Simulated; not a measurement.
A series of calculations on B2H3O2F

### Relaxation

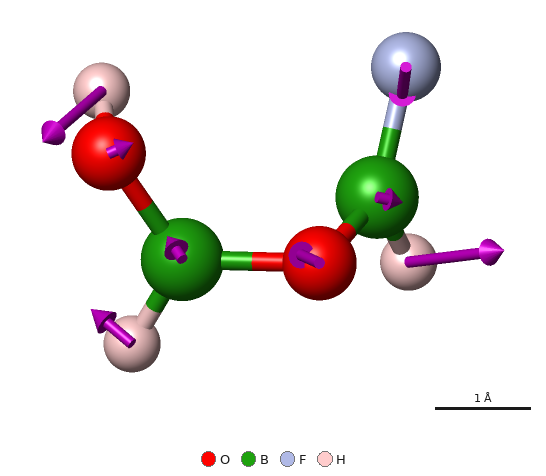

A relaxation of B₂H₃O₂F. The starting structure is drawn; purple arrows show the displacements, at their true length. The two geometries are superimposed by the best rigid fit.

The picture is a ball-and-stick view, seen at a tilt.

The run was meant to prepare an end point of a later path (torsion) calculation, from a guessed geometry; whether the relaxed structure still is that end point isn't judged here.

Theory: RKS PBE-D4/def2-SVP. (no spin polarisation; force threshold 0.015 eV/Å; at most 40 steps)

Describe the change and its energy.

Answer. After 17 accepted moves (19 points after the start) the energy has fallen by 1.783 eV. The largest force component goes from 4 to 0.012 eV/Å. The line search rejected the trial steps at points 14, 17 of the run, counted from 0. The atom that moves furthest after the best rigid fit is an H atom (1.51 Å). By element the largest moves are H 1.51 Å, F 0.97 Å, O 0.80 Å, B 0.38 Å. Near-neighbour distances that change, for instance: B–O 1.473 → 1.361 Å, B–O 1.428 → 1.347 Å, H–O 1.041 → 0.973 Å, B–F 1.404 → 1.338 Å. Bond angles that change, for instance: B–O–B 107.1° → 149.2°, B–O–H 102.5° → 111.8°, O–B–F 126.6° → 119.9°. Among other motions, groups turn about B–O by about 110°, B–O by about 90°, B–O by about 30°. The run took roughly 50 core-seconds on a shared host.

### Relaxation

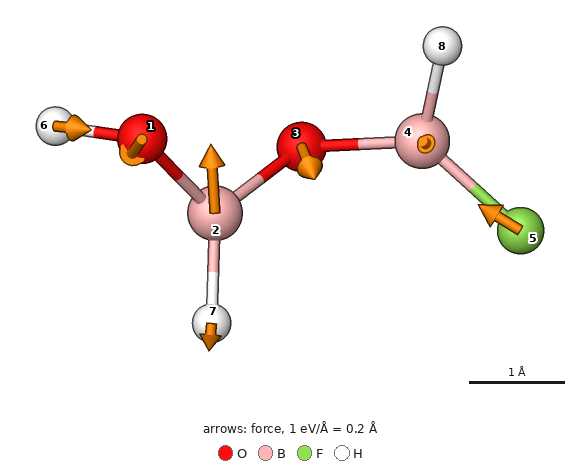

Starting geometry of B₂H₃O₂F with the computed forces as orange arrows. Style: ball-and-stick. Shown at a tilt.

The run was meant to prepare an end point of a later path (torsion) calculation, from a guessed geometry; whether the relaxed structure still is that end point isn't judged here.

Method: RKS PBE-D4/def2-SVP.

Input
```yaml
crystal:
  periodic: [false, false, false]
  atoms:
    - { symbol: O, position_ang: [1.0175, 1.2233, 1.0686] }
    - { symbol: B, position_ang: [-0.0966, 0.2625, 1.0061] }
    - { symbol: O, position_ang: [0.1364, -1.0533, 0.418] }
    - { symbol: B, position_ang: [0.56517, -1.9145, 1.47351] }
    - { symbol: F, position_ang: [-0.25417, -2.70831, 2.2914] }
    - { symbol: H, position_ang: [0.8599, 1.8068, 0.2213] }
    - { symbol: H, position_ang: [-1.1151, 0.4992, 1.5052] }
    - { symbol: H, position_ang: [1.76628, -2.00214, 1.63211] }
basis:
  gaussian: { orbitals: def2-SVP }
hamiltonian:
  xc: pbe
  dispersion: d4
relax:
  f_tol: 0.015
  max_steps: 40
```

Launched with:
```bash
dft run input.yaml --threads 1 --pin off --max-ram 2048MiB --backend cpu --events-out ev --progress --plain --runs-dir out
```

### What follows when this structure is relaxed?

It isn't relaxed: the largest force vector, on B atoms, is 3.76 eV/Å. The final displacements follow the starting forces only in part (cosine between the two patterns 0.44). Over 16 accepted moves (18 points after the start) the energy falls by 1.792 eV. The largest force component goes from 3.6 to 0.0081 eV/Å. The line search rejected the trial steps at points 10, 17 of the run, counted from 0. The atom that moves furthest after the best rigid fit is F5 (1.15 Å). Largest moves by element: F 1.15 Å, O 0.98 Å, H 0.62 Å, B 0.15 Å. Some distances before and after: O1–B2 1.473 → 1.361 Å, B2–O3 1.460 → 1.375 Å, O3–B4 1.428 → 1.357 Å, B4–F5 1.404 → 1.333 Å. Among the angles between lasting bonds that change: B2–O3–B4 107.1° → 133.7°, B2–O1–H6 102.5° → 111.9°, O3–B4–F5 126.6° → 117.6°. Among other motions, groups turn about O3–B4 by about 110°, O1–B2 by about 85°, B2–O3 by about 60°.

### Path

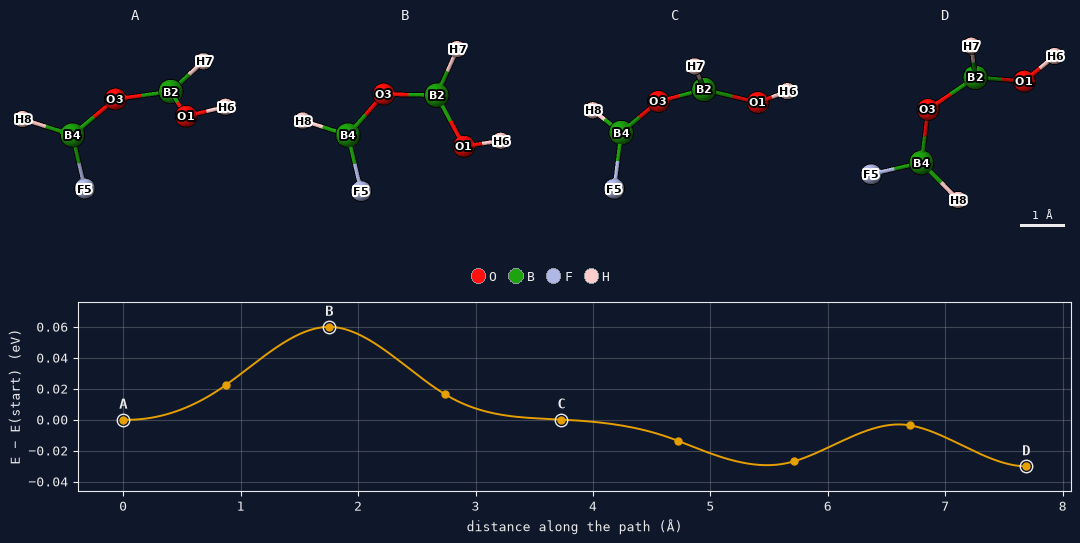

A search for the minimum-energy path of B2H3O2F by the nudged elastic band. Images are numbered from 0 (start) to 8 (end). Frames A to D are images 0, 2, 4, 8. Style: ball-and-stick. Shown from a free direction.

The calculation used RKS PBE-D4/def2-SVP. Run with 7 movable images; climbing image; force threshold 0.05 eV/Å; iteration limit 60; starting path through a guess of the saddle point.

Q: Read off the barrier and say what moves.

A: Forward barrier 0.060 eV, backward barrier 0.090 eV, with image 2 at the top; the reaction energy is −0.030 eV. The profile has 2 maxima (images 2, 7) with a dip at image 6 (−0.027 eV), so the process runs in steps. The path has more than one stage, and so few images may leave a stage unresolved. No bond forms or breaks between the ends. Among the angles between lasting bonds that change up to the highest image: B2–O3–B4 149.2° → 134.6°, O1–B2–O3 118.1° → 120.3°. The band converged in 40 iterations. The largest component of the band force went from 280 to 0.032 eV/Å. The climbing image converged on the top of the path. Its vibrational analysis gives one imaginary mode (88i cm⁻¹), as a transition state must have.

The run took about 10 core-minutes on a shared host.
